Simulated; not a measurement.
C₂H₈Ge₂O

The calculation's input:

```
crystal:
  periodic: [false, false, false]
  atoms:
    - { symbol: C, position_ang: [2.5635, 0.7861, 0.3429] }
    - { symbol: C, position_ang: [1.9843, -0.3974, 0.1463] }
    - { symbol: Ge, position_ang: [0.1454, -0.5107, -0.404] }
    - { symbol: O, position_ang: [-0.889, 0.2687, 0.8324] }
    - { symbol: Ge, position_ang: [-2.5571, 0.1287, 0.1971] }
    - { symbol: H, position_ang: [2.0086, 1.7074, 0.1965] }
    - { symbol: H, position_ang: [3.6019, 0.8381, 0.6535] }
    - { symbol: H, position_ang: [2.5503, -1.3109, 0.2964] }
    - { symbol: H, position_ang: [-0.2466, -2.0032, -0.5556] }
    - { symbol: H, position_ang: [-0.018, 0.2153, -1.7645] }
    - { symbol: H, position_ang: [-2.9311, -1.3654, 0.0157] }
    - { symbol: H, position_ang: [-2.6701, 0.8688, -1.161] }
    - { symbol: H, position_ang: [-3.5421, 0.7744, 1.2045] }
basis:
  gaussian:
    orbitals: def2-SVPD
hamiltonian:
  xc: b3lyp
output:
  orbitals: {}
  forces: true
```

Command:

```sh
python energy_c2h8ge2o.py
```

Not at a stationary point (largest force 1.6 eV/Å).

Theory: SCF B3LYP, Gaussian basis.

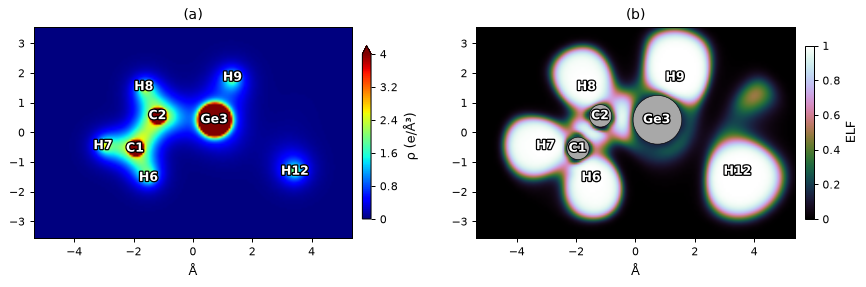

Figure 1. (a) total electron density; (b) ELF on the plane of atoms Ge3, C2 and H8. Grey discs cover the atomic cores in the ELF map.

What do the fields say about this system?

Answer. Atoms in the plane: C, Ge and H. C–C (1.33 Å): the density is about 2.3 e/Å³ at the midpoint; the ELF peaks at about 0.95 between the atoms; a short, multiple covalent bond. C–Ge (1.92 Å): the density is about 0.94 e/Å³ at the midpoint; the ELF peaks at about 0.95 in the valence shell of C, 0.7 Å from its nucleus, and is about 0.70 at the midpoint. C–H (1.09 Å): the density is about 2 e/Å³ at the midpoint; the ELF climbs to about 1 towards the hydrogen, as it does in any bond to H: a covalent bond by its length. Ge–H (1.55 Å): ρ is about 1 e/Å³ halfway; the ELF climbs to about 1 towards the hydrogen.

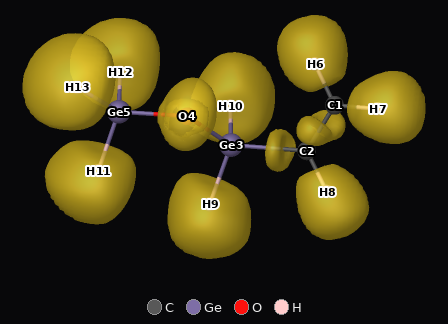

Figure 2. Isosurface of the electron localisation function at 0.8 (yellow), seen at a tilt. Only the valence region is drawn (cores and ρ < 0.01 e/Å³ removed).

Identify the bonds, lone pairs and shells in this picture.

Answer. At this value the surface marks out one region between bonded C–C atoms (shared pairs), eight regions around hydrogen nuclei, one lobe of the valence shell of C pointing towards Ge (polar bonds) and one region wrapped around O (its valence shell). Along the contacts the grid gives the following. Ge–O (1.79 Å): the ELF peaks at about 0.85 in the valence shell of O, 0.6 Å from its nucleus, and is about 0.35 at the midpoint.

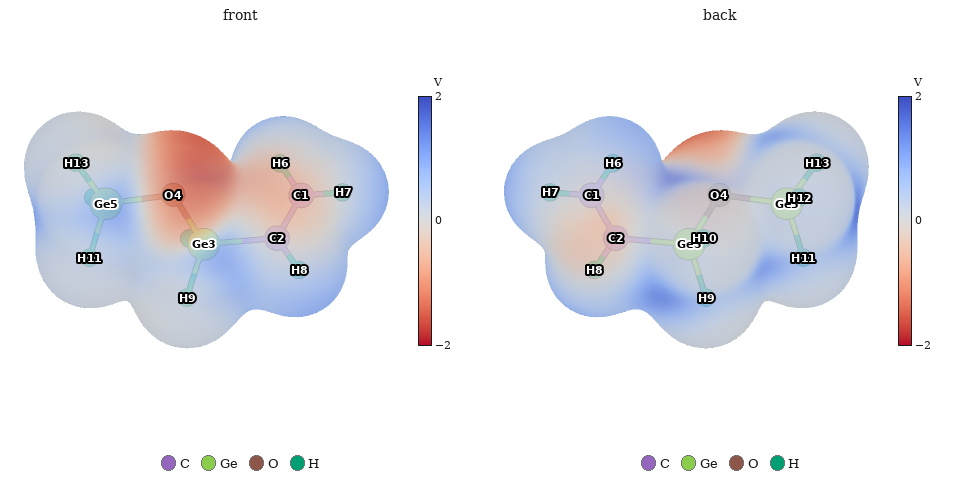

Figure 3. The electrostatic potential painted on the density surface at 0.002 e/bohr³, seen from the front and from behind; red is negative and blue positive.

Describe the electrostatic potential map.

Answer. The most negative region (about −1.5 V) lies over O4, the most positive (about +1.4 V) over Ge3 and Ge5. O4 is a likely acceptor of a hydrogen bond.

Run time: the run behind this (13 atoms in its input) took 26 s on one thread of Intel Xeon Platinum 8259CL (Skylake/Cascade Lake). The host was shared, so the time is rough. The program was a development build.
